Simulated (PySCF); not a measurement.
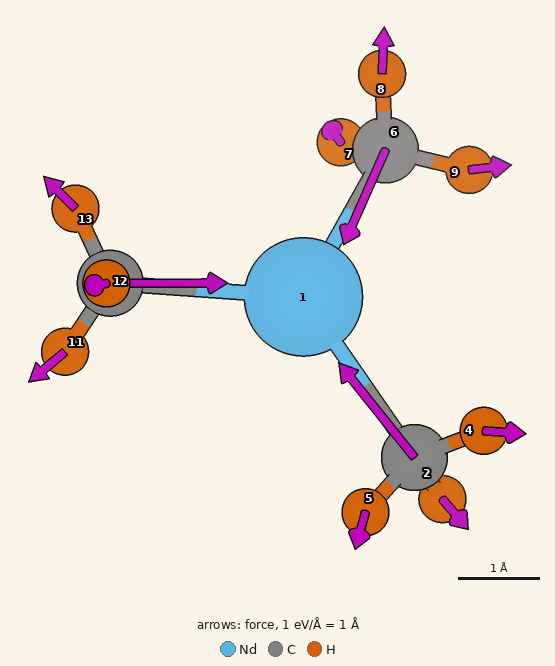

Starting geometry of C$_{3}$H$_{9}$Nd with the computed forces as purple arrows. Style: ball-and-stick. Shown at a tilt.

Method: PySCF 2.14.0, RKS r2SCAN, Nd lcecp-1-SVP with ECP49, C def2-SVP, H def2-SVP; non-relativistic Hamiltonian with scalar-relativistic core potentials; density fitting.

Input
```
mol = gto.M(atom='''
Nd    -0.00000    -0.00000     0.00000
C      2.51036    -0.00000     0.00000
H      2.87366     0.51384    -0.89000
H      2.87366     0.51384     0.89000
H      2.87366    -1.02769     0.00000
C     -1.25518     2.17404     0.00000
H     -1.88182     2.23174    -0.89000
H     -1.88182     2.23174     0.89000
H     -0.54682     3.00251     0.00000
C     -1.25518    -2.17404     0.00000
H     -0.99183    -2.74558    -0.89000
H     -0.99183    -2.74558     0.89000
H     -2.32684    -1.97481     0.00000''',
    basis={'Nd': 'lcecp-1-SVP', 'C': 'def2-SVP', 'H': 'def2-SVP'},
    ecp={'Nd': 'lcecp-1-SVP'},
    charge=0, spin=0)
mf = dft.RKS(mol, xc='R2SCAN')
mf.grids.atom_grid = (50, 194)  # f atoms: at least (60, 302), unpruned
mf = mf.density_fit()  # Nd AutoAux, C def2-universal-JKFIT, H def2-universal-JKFIT
mf.conv_tol = 1e-08; mf.max_cycle = 55
mf.kernel(dm0)
# quasi-Newton relaxation in Cartesian coordinates to a largest gradient under 0.00045 Eh/bohr, steps kept in the point group
```

Launched with:
```bash
OMP_NUM_THREADS=2 python run.py
```

Question: What follows when this structure is relaxed?

Answer: It isn't relaxed: the largest force vector, on C atoms, is 1.56 eV/Å. The final displacements follow the starting forces only in part (cosine between the two patterns 0.59). The energy falls by 3.78 kcal/mol in 9 geometry steps. The largest force component goes from 1.6 to 0.0027 eV/Å. The largest moves after the best rigid fit, 0.065 Å, are those of H5, H9 and H13. By element the largest moves are H 0.065 Å, C 0.064 Å. Nd stays in place. Among the contacts that change: Nd1–C10 2.510 → 2.454 Å, C10–H11 1.090 → 1.111 Å. Among the angles between lasting bonds that change: Nd1–C10–H13 109.5° → 116.6°, H11–C10–H12 109.5° → 104.4°, H11–C10–H13 109.5° → 105.9°.

Cost: the PySCF run behind this (13 atoms in its input) took 83 s of wall time on 2 threads of AMD EPYC 7R13 (Zen 3). The host was shared with other jobs.
